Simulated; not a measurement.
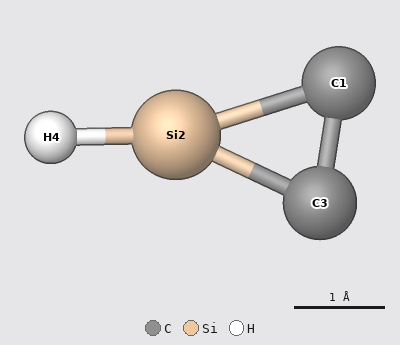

This is the input geometry for a relaxation of C2HSi (charge −1). The picture is a ball-and-stick view, seen face on.

These are results of an electronic-structure code, RKS PBE-D4/def2-SVPD, not measurements.

Input file:
```yaml
crystal:
  periodic: [false, false, false]
  atoms:
    - {symbol: C, position_ang: [-0.165236, -0.919618, 0.598283]}
    - {symbol: Si, position_ang: [1.353050, 0.249617, 0.595315]}
    - {symbol: C, position_ang: [-0.222726, 0.148796, -0.241295]}
    - {symbol: H, position_ang: [2.510662, 0.963045, 1.004405]}
basis:
  gaussian: {orbitals: def2-SVPD}
total_charge: -1
hamiltonian: {xc: pbe, dispersion: d4}
relax: {f_tol: 0.03, max_steps: 250}
```

Launched with:
```bash
dft run in.yaml --threads 2 --pin off --events-out ev --progress --plain --max-ram 4352MiB
```

**Where does the relaxation end?**

The atom that moves furthest after the best rigid fit is Si2 (0.77 Å). By element the largest moves are Si 0.77 Å, H 0.65 Å, C 0.32 Å. Among the contacts that change: Si2–C3 1.787 → 2.146 Å, Si2–H4 1.420 → 1.574 Å, C1–C3 1.360 → 1.311 Å, C1–Si2 1.916 → 1.883 Å. Among the angles between lasting bonds that change: C3–Si2–H4 151.9° → 75.3°, C1–Si2–H4 162.2° → 112.6°, Si2–C1–C3 63.5° → 82.3°. The energy falls by 46.3 kcal/mol in 11 geometry steps. Largest force component: 2.2 eV/Å at the start, 0.008 eV/Å at the end. Cost: 12 s on 2 threads of Intel Xeon Platinum 8259CL @ 2.50GHz, on a shared host.

The structure at the end:

```xyz
4

C    -0.1200   -0.7757    0.4386
Si    1.5620   -0.2758    1.1226
C    -0.0159    0.3777   -0.1761
H     2.0498    1.1156    0.5715
```

After the run, drawn alike:

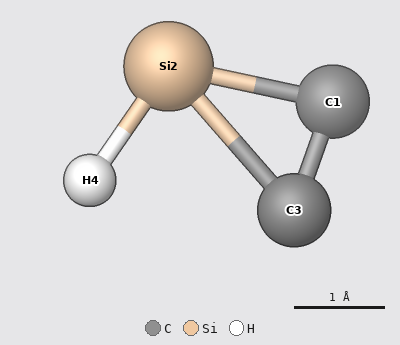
